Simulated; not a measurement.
# Work function of Ta₂CF₂ MXene monolayer

Ta₂CF₂ MXene monolayer between vacuum on both sides (PBE-D3(BJ), 18 × 18 k-points in the plane). The curve is the electrostatic potential energy of an electron, averaged over planes parallel to the surface; zero is the Fermi level.

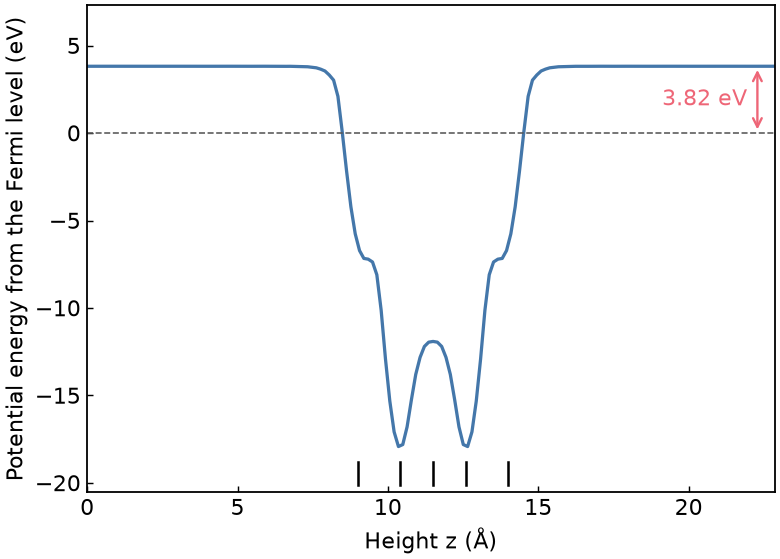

Away from the layers the potential is flat, and its height above the Fermi level is the work function: 3.82 eV on both faces. The ticks at the foot mark the five atomic layers, 5.0 Å from the first to the last. Near the atoms the curve depends on how their cores are smoothed; only its flat parts count here. The sheet is a model: the run doesn't tell whether it can be made.

Values given without a source come from calculations.

Measured cost: 20 s on 2 threads of Arm Neoverse V1, shared host (SCF, bands and DOS, PBE-D3(BJ), Ta2CF2, 5 atoms, k-mesh 18×18×1, cutoff 420 eV).
